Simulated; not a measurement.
A series of calculations on C2H8BBrSSi

Part 1: Relaxation

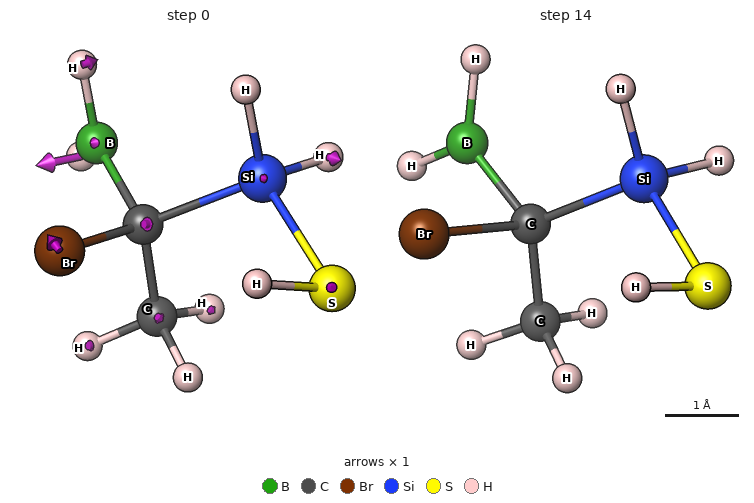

The structure of C$_{2}$H$_{8}$BBrSSi before (left) and after (right) a relaxation, at one scale. The purple arrows give the displacements, at their true length.

Style: ball-and-stick. Shown from a free direction.

The run was meant to prepare an end point of a later path (torsion) calculation, from a guessed geometry; whether the relaxed structure still is that end point isn't judged here.

Theory: RHF/def2-SVP.

The input:
```yaml
crystal:
  periodic: [false, false, false]
  atoms:
    - { symbol: B, position_ang: [-0.2958, -1.5789, -1.0757] }
    - { symbol: C, position_ang: [-0.3002, -0.4266, 0.0568] }
    - { symbol: C, position_ang: [0.7409, -0.7596, 1.0857] }
    - { symbol: Br, position_ang: [-1.9614, -0.3437, 0.9083] }
    - { symbol: Si, position_ang: [0.0661, 1.2316, -0.7586] }
    - { symbol: S, position_ang: [0.176, 2.8088, 0.7378] }
    - { symbol: H, position_ang: [0.4206, -2.4549, -1.0641] }
    - { symbol: H, position_ang: [-1.0915, -1.4283, -1.9726] }
    - { symbol: H, position_ang: [1.7874, -0.7779, 0.677] }
    - { symbol: H, position_ang: [0.5667, -1.747, 1.5892] }
    - { symbol: H, position_ang: [0.7719, 0.0029, 1.9272] }
    - { symbol: H, position_ang: [1.3686, 1.1718, -1.4349] }
    - { symbol: H, position_ang: [-1.0474, 1.5891, -1.7205] }
    - { symbol: H, position_ang: [-1.2149, 2.6836, 1.0732] }
basis:
  gaussian: { orbitals: def2-SVP }
hamiltonian:
  xc: hf
relax:
  f_tol: 0.015
  max_steps: 40
```

Command:
```bash
dft run input.yaml --threads 2 --pin off --max-ram 3072MiB --backend cpu --events-out ev --progress --plain --runs-dir out
```

What changed between the two?

Answer. After 11 accepted moves (14 points after the start) the energy has fallen by 15.7 kcal/mol. The largest force component goes from 2.7 to 0.0081 eV/Å. The line search rejected the trial steps at points 8, 10, 13 of the run, counted from 0. H7 moves most after the best rigid fit: 0.73 Å. Largest moves by element: H 0.73 Å, Br 0.34 Å, C 0.22 Å, B 0.13 Å, S 0.13 Å, Si 0.09 Å. Among the contacts that change: B1–Br4 2.870 → 2.539 Å, C2–Br4 1.869 → 2.044 Å, S6–H14 1.436 → 1.336 Å, B1–H7 1.132 → 1.198 Å. Among the angles between lasting bonds that change: B1–C2–Br4 110.7° → 87.9°, B1–C2–C3 108.7° → 117.5°, B1–C2–Si5 108.9° → 115.6°. Among other motions, groups turn about B1–C2 by about 30°.

Limits of the set-up: Hartree-Fock leaves out electron correlation.

Part 2: Relaxation

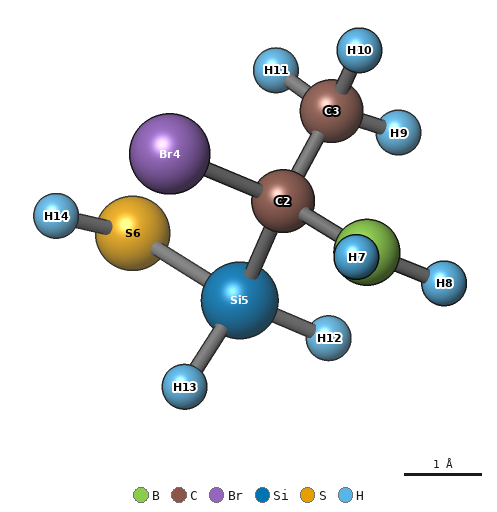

Starting structure of C$_{2}$H$_{8}$BBrSSi. The picture is a ball-and-stick view, seen from a free direction.

The run was meant to prepare an end point of a later path (torsion) calculation, from a guessed geometry; whether the relaxed structure still is that end point isn't judged here.

Computed with RHF/def2-SVP.

The input:
```yaml
crystal:
  periodic: [false, false, false]
  atoms:
    - { symbol: B, position_ang: [-0.2958, -1.5789, -1.0757] }
    - { symbol: C, position_ang: [-0.3002, -0.4266, 0.0568] }
    - { symbol: C, position_ang: [0.01493, 0.88876, -0.5943] }
    - { symbol: Br, position_ang: [1.00331, -0.76784, 1.35138] }
    - { symbol: Si, position_ang: [-1.99607, -0.38259, 0.8758] }
    - { symbol: S, position_ang: [-2.09307, 1.22425, 2.34124] }
    - { symbol: H, position_ang: [0.4206, -2.4549, -1.0641] }
    - { symbol: H, position_ang: [-1.0915, -1.4283, -1.9726] }
    - { symbol: H, position_ang: [-0.74841, 1.20873, -1.35421] }
    - { symbol: H, position_ang: [1.01385, 0.9026, -1.10498] }
    - { symbol: H, position_ang: [0.05169, 1.74103, 0.15588] }
    - { symbol: H, position_ang: [-3.02661, -0.12018, -0.13741] }
    - { symbol: H, position_ang: [-2.24876, -1.68485, 1.60602] }
    - { symbol: H, position_ang: [-1.11507, 0.60334, 3.19022] }
basis:
  gaussian: { orbitals: def2-SVP }
hamiltonian:
  xc: hf
relax:
  f_tol: 0.015
  max_steps: 40
```

Run as
```bash
dft run input.yaml --threads 2 --pin off --max-ram 3072MiB --backend cpu --events-out ev --progress --plain --runs-dir out
```

What does the optimiser find from here?

H8 moves most after the best rigid fit: 1.61 Å. Largest moves by element: H 1.61 Å, Br 0.36 Å, C 0.24 Å, S 0.17 Å, B 0.10 Å, Si 0.09 Å. Among the contacts that change: B1–Br4 2.870 → 2.542 Å, C2–Br4 1.869 → 2.042 Å, S6–H14 1.436 → 1.337 Å, B1–H7 1.132 → 1.198 Å. Bond angles that change, for instance: B1–C2–Br4 110.7° → 88.1°, B1–C2–C3 108.7° → 117.4°, B1–C2–Si5 108.9° → 115.5°. Among other motions, groups turn about B1–C2 by about 90°. Over 19 accepted moves (23 points after the start) the energy falls by 62.0 kJ/mol. Largest force component: 3 eV/Å at the start, 0.014 eV/Å at the end. The line search rejected the trial steps at points 4, 10, 20, 21 of the run, counted from 0. Cost: 68 s on 2 threads of Intel(R) Xeon(R) 6975P-C (Granite Rapids), on a shared host, peak memory 0.5 GiB.

History of the run:

| step | E − E(0), kJ/mol | largest force component, eV/Å | note |
| --- | --- | --- | --- |
| 0 | 0.00 | 2.9964 |  |
| 1 | -42.04 | 1.1101 |  |
| 2 | -45.31 | 0.7533 |  |
| 3 | -49.02 | 0.1686 |  |
| 4 | -48.97 | 0.2693 | rejected |
| 5 | -49.59 | 0.0840 |  |
| 6 | -50.03 | 0.0667 |  |
| 7 | -50.66 | 0.1623 |  |
| 8 | -51.29 | 0.0593 |  |
| 9 | -51.33 | 0.0909 |  |
| 10 | -50.96 | 0.3774 | rejected |
| 11 | -51.58 | 0.0426 |  |
| 12 | -51.67 | 0.1366 |  |
| 13 | -51.70 | 0.1936 |  |
| 14 | -52.33 | 0.0873 |  |
| 15 | -52.57 | 0.1825 |  |
| 16 | -52.88 | 0.6394 |  |
| 17 | -56.16 | 0.5244 |  |
| 18 | -58.95 | 0.5391 |  |
| 19 | -61.36 | 0.2341 |  |
| 20 | -21.87 | 2.1354 | rejected |
| 21 | -61.30 | 0.0956 | rejected |
| 22 | -61.90 | 0.0425 |  |
| 23 | -61.95 | 0.0142 |  |

The structure at the end:

```xyz
14

B    -0.2032   -1.5920   -1.0317
C    -0.4459   -0.3297   -0.1082
C    -0.0829    1.0345   -0.6755
Br    1.0837   -0.9845    1.0750
Si   -2.0202   -0.3889    0.9621
S    -2.0752    1.1327    2.4840
H    -0.7567   -2.6283   -0.7968
H     0.5210   -1.4949   -1.9813
H    -0.8688    1.3354   -1.3753
H     0.8577    1.0004   -1.2244
H    -0.0139    1.7991    0.0972
H    -3.1637   -0.0687    0.0789
H    -2.1650   -1.7353    1.5415
H    -1.0780    0.6447    3.2286
```

After the run, drawn alike:

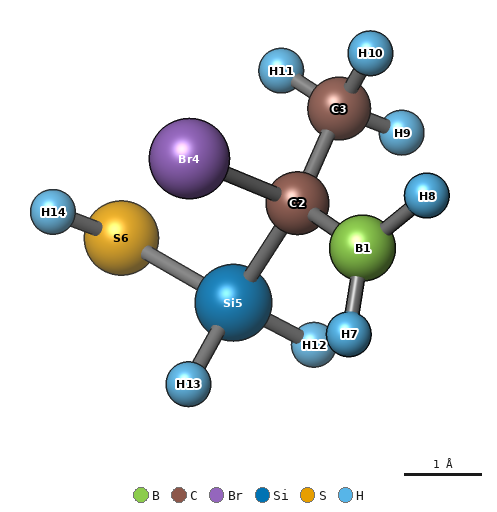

Limits of the set-up: Hartree-Fock leaves out electron correlation.

Part 3: Path

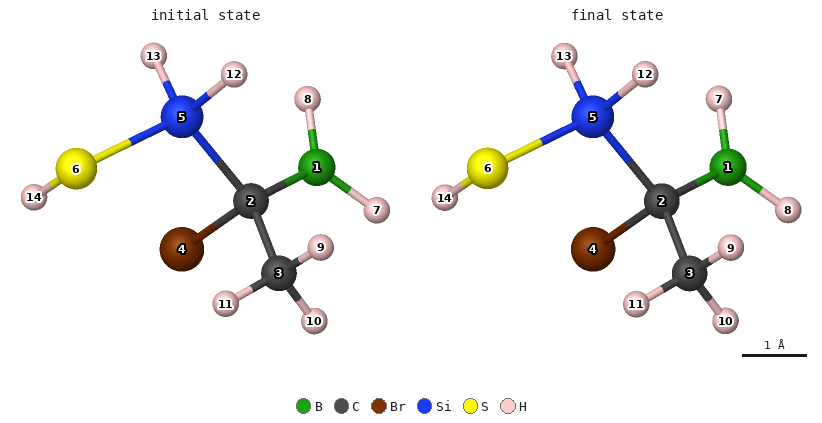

The two relaxed end points of a path for C2H8BBrSSi. The picture is a ball-and-stick view, seen at a tilt.

Method: RHF/def2-SVP.

Run with 7 movable images; climbing image; force threshold 0.03 eV/Å; iteration limit 55.

Start:
```xyz
14

B    -0.4240   -1.5815   -1.0403
C    -0.0898   -0.4273   -0.0108
C     0.8797   -0.7495    1.1162
Br   -2.0023   -0.6000    0.6888
Si    0.0558    1.3213   -0.7525
S     0.0601    2.8779    0.7345
H    -0.1737   -2.7165   -0.7492
H    -0.9000   -1.3203   -2.1080
H     1.8945   -0.7458    0.7071
H     0.6916   -1.7377    1.5344
H     0.8413   -0.0128    1.9176
H     1.3843    1.4188   -1.3977
H    -1.0223    1.5231   -1.7356
H    -1.2084    2.7211    1.1246
```

End:
```xyz
14

B    -0.4192   -1.5821   -1.0420
C    -0.0939   -0.4276   -0.0093
C     0.8757   -0.7483    1.1185
Br   -2.0045   -0.6041    0.6881
Si    0.0505    1.3198   -0.7532
S     0.0709    2.8798    0.7300
H    -0.8914   -1.3208   -2.1118
H    -0.1674   -2.7173   -0.7531
H     1.8916   -0.7362    0.7115
H     0.6931   -1.7401    1.5311
H     0.8303   -0.0164    1.9239
H     1.3767    1.4117   -1.4036
H    -1.0302    1.5227   -1.7332
H    -1.1952    2.7296    1.1319
```

Predict the minimum-energy path and its barrier.

Answer. The two ends have the same energy, and the highest point, image 2, lies 0.163 eV above the start. The motion is a rotation about the B1–C2 bond by about 180°. No bond forms or breaks between the ends. Among the angles between lasting bonds that change up to the highest image: B1–C2–Br4 87.9° → 107.0°, B1–C2–C3 117.5° → 108.6°. The band is converged. At the top, the vibrational analysis gives one imaginary mode (178i cm⁻¹), as a transition state must have.

Energies of the converged images:

```tsv
image	path (Å)	E (eV)
0	0.00	0.000
1	0.71	0.101
2	1.43	0.163
3	1.99	0.150
4	2.56	0.128
5	3.13	0.111
6	3.69	0.099
7	4.26	0.051
8	4.83	0.000
```

The geometry at the top of the path:

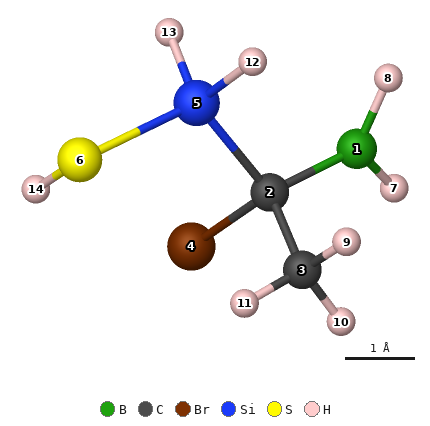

Limits of the set-up: Hartree-Fock leaves out electron correlation.

Cost: 5.8 min on 2 threads of Intel(R) Xeon(R) 6975P-C (Granite Rapids), on a shared host, peak memory 0.51 GiB.
